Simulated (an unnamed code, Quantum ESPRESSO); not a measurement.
# KMgF3, cubic perovskite type, strained in the (001) plane: the gap on the mesh at a withheld member of a series

How the rows were computed: Quantum ESPRESSO 7.5, PBE, GBRV ultrasoft. The cubic cell is relaxed first; each member is held at its strain in the plane while the axis along [001] relaxes. pwcond (ikind = 0) gives the complex bands along [001] at three points across. Fixed occupations. The series steps biaxial strain in the plane.

```
biaxial strain in the plane  gap on the mesh (eV)
                       -4 %                 7.287
                       -3 %                 7.208
                       -2 %                 7.125
                       -1 %                 7.038
                        1 %                 6.847
                        2 %                 6.748
                        3 %                 6.649
                        4 %                 6.550
```

**Question.** What is the gap on the mesh at 0 %?

**Fit.** The rows at -1 % and 1 % give a slope of (6.847 − (7.038))/(1 − (−1)) = −0.0955, so a straight line gives 6.943 eV. A parabola through these and the row at -2 % gives 6.945 eV.

What the calculation gave: 6.948 eV. The line misses by −0.005 and the parabola by −0.003 eV.

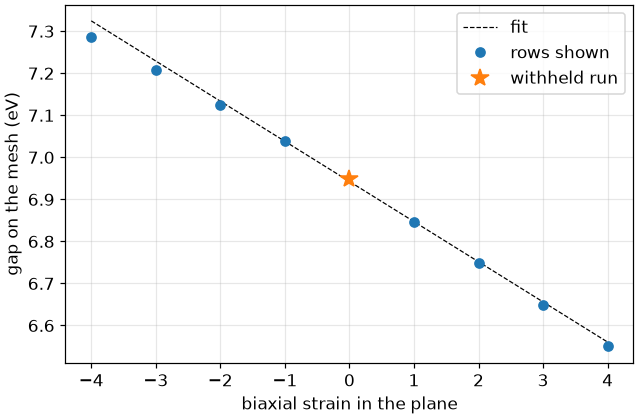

The rows shown, the fit and the withheld run.

Caveats: Atoms keep their symmetric sites, so polar or tilted distortions are left out; semilocal gaps and decay constants are too small; no spin-orbit coupling; three points across.

Measured cost of this study's runs, whether or not they are used above (PBE, KMgF3, 5 atoms), all on 4 MPI ranks of Arm Neoverse V1, shared host:

| program | run | k-mesh | cutoff | runs | wall time |
| --- | --- | --- | --- | --- | --- |
| Quantum ESPRESSO's pw.x | cell relaxation | 6×6×6 | 50 Ry | 9 | 16 to 82 s each |
| Quantum ESPRESSO's pw.x | SCF | 6×6×6 | 40 Ry | 9 | 5.1 to 10 s each |
| Quantum ESPRESSO's pwcond.x | complex bands | – | – | 9 | 2.5 to 3 min each |

Each time is that of one step. Some steps read the files of earlier runs, which need not all be listed here.

[Logs are printed without paths, hosts, clocks, repeated set-up lines and the standing remarks that a program may print on its own settings, such as how far it seeks lower states.]
